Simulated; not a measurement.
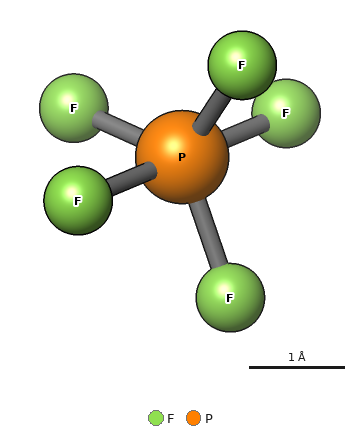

The structure as given in the input (ball-and-stick view, seen at a tilt). Bond lengths as drawn: F–P 1.57 to 1.60 Å.

# Frequency calculation, with input and output: PF$_{5}$

The run: frequency calculation of PF$_{5}$, SMILES FP(F)(F)(F)F. Method and program: B3LYP/6-31G*, RKS.

The geometry was optimised with B3LYP/6-31G*. Figures and captions count atoms from 1; the log counts them from 0 in places.

## The input
```yaml
crystal:
  periodic: [false, false, false]
  atoms:
    - symbol: F
      position_ang: [-0.030253, -1.209693, 0.999173]
    - symbol: P
      position_ang: [0.000000, -0.000000, 0.000000]
    - symbol: F
      position_ang: [-1.337200, 0.540687, -0.618198]
    - symbol: F
      position_ang: [0.155454, -1.014505, -1.223552]
    - symbol: F
      position_ang: [1.367444, 0.669008, -0.380979]
    - symbol: F
      position_ang: [-0.155445, 1.014513, 1.223545]
basis:
  gaussian:
    orbitals: "6-31G*"
magnetization:
  spin_polarized: false
  initial_magnetization: 0
hamiltonian:
  xc: {name: B3LYP}
phonons:
  temperatures:
    t_min: 298.15
    t_max: 298.15
    t_step: 1
```

Hardware: 1 thread of Arm Neoverse V2, 24 GiB of memory available, shared host.

Command:
```bash
dft run molecule.yaml --threads 1 --pin off --max-ram 3480MiB --events-out events.jsonl --progress --plain --runs-dir runs
```

## Log
```
Functional definition: B3LYP
  name "B3LYP"
  parameter a0 = 0.2
  parameter ax = 0.72
  parameter ac = 0.81
  exchange = (1 - a0 - ax)*slater_x + ax*b88_x + a0*exact_x
  correlation = (1 - ac)*vwn_rpa_c + ac*lyp_c
852 factors; integrals over basis functions are off by at most 3.8e-4 eV
mean field evaluation 1: about -22870.7122 eV, gradient 6.0e1 eV
mean field evaluation 2: about -22864.7531 eV, gradient 8.9e1 eV
mean field evaluation 4: about -22875.9409 eV, gradient 7.3e-1 eV
mean field evaluation 8: about -22875.9685 eV, gradient 4.7e-3 eV
mean field -22875.96854800 eV, -840.6763382506 hartree, gradient 2.3e-5 eV, S^2 0.000000; 0 other end points of the search recorded, 0 dependent functions left out
the calculation of the forces begins
reference -22875.96871204 eV, -840.6763442789 hartree; 30, 30 occupied and 64, 64 virtual orbitals, 852 factors
these checks for a lower state are left out or cut short: stability, starts, cluster_reference, orbital_swaps, neighbouring_geometries, increment
852 factors; integrals over basis functions are off by at most 3.8e-4 eV
mean field evaluation 16: about -22875.9684 eV, gradient 1.5e-1 eV
mean field -22875.96842762 eV, -840.6763338266 hartree, gradient 2.0e-6 eV, S^2 0.000000; 0 other end points of the search recorded, 0 dependent functions left out
[... from here on the field's lines of each further geometry are left out, up to the last ...]
the calculation of the forces begins
reference -22875.96864888 eV, -840.6763419580 hartree; 30, 30 occupied and 64, 64 virtual orbitals, 852 factors
these checks for a lower state are left out or cut short: stability, starts, cluster_reference, orbital_swaps, neighbouring_geometries, increment
852 factors; integrals over basis functions are off by at most 3.8e-4 eV
mean field -22875.96848574 eV, -840.6763359627 hartree, gradient 1.7e-6 eV, S^2 0.000000; 0 other end points of the search recorded, 0 dependent functions left out
the calculation of the forces begins
reference -22875.96864978 eV, -840.6763419909 hartree; 30, 30 occupied and 64, 64 virtual orbitals, 852 factors
Total energy: -22875.96871204 eV, -840.6763442789 hartree
Atom 0 at    -0.030253    -1.209693     0.999173 Å, force     0.000019     0.000316    -0.000259 eV/Å
Atom 1 at     0.000000     0.000000     0.000000 Å, force     0.000031    -0.000024     0.000024 eV/Å
Atom 2 at    -1.337200     0.540687    -0.618198 Å, force     0.000308    -0.000123     0.000141 eV/Å
Atom 3 at     0.155454    -1.014505    -1.223552 Å, force     0.000021    -0.000229    -0.000279 eV/Å
Atom 4 at     1.367444     0.669008    -0.380979 Å, force    -0.000330    -0.000169     0.000098 eV/Å
Atom 5 at    -0.155445     1.014513     1.223545 Å, force    -0.000049     0.000230     0.000275 eV/Å
Dipole moment:    -0.000001    -0.000005     0.000004 e Å
Vibrations: 172.32 172.38 477.95 477.96 503.03 503.04 543.94 668.41 783.53 995.45 1020.71 1020.75 cm⁻¹, zero-point energy 0.454989 eV
```

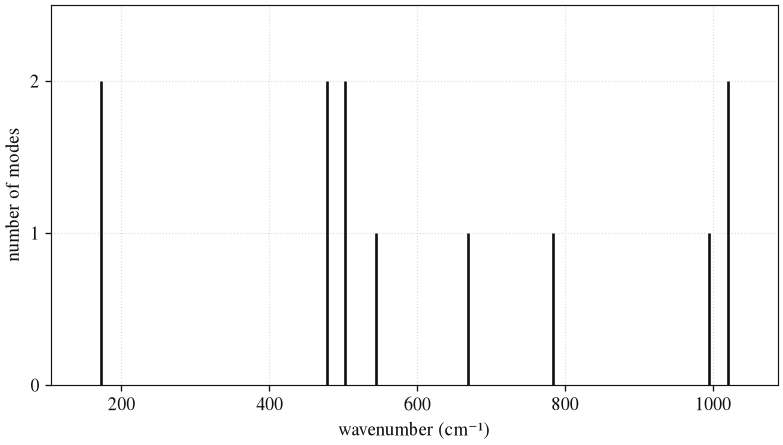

Harmonic vibrational wavenumbers from the force constants; neighbouring modes closer than 4 cm⁻¹ are counted in one stick. 12 modes from 172 to 1021 cm⁻¹, none imaginary.

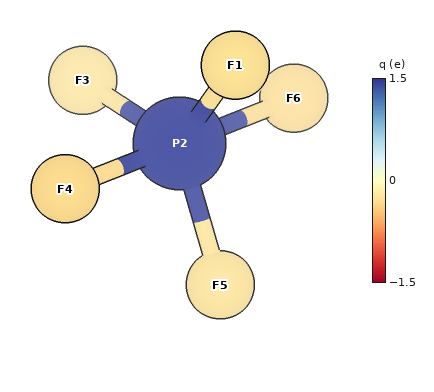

Mulliken charges, as the colour of each atom (ball-and-stick view, seen at a tilt; atoms are numbered from 1 in the order of the input; Mulliken charges depend strongly on the basis). By element: F −0.32 to −0.27 and P +1.45 e.

## Results in brief

- outcome: converged
- total energy: −840.676344 hartree
- basis functions: 94
- largest force: 0.000 eV/Å
- zero-point energy: 0.016721 hartree
- dipole moment: 0.00 D
- wavenumbers, lowest and highest: 172 and 1021 cm⁻¹
- wall time: 53 s
- peak memory: 0.18 GiB
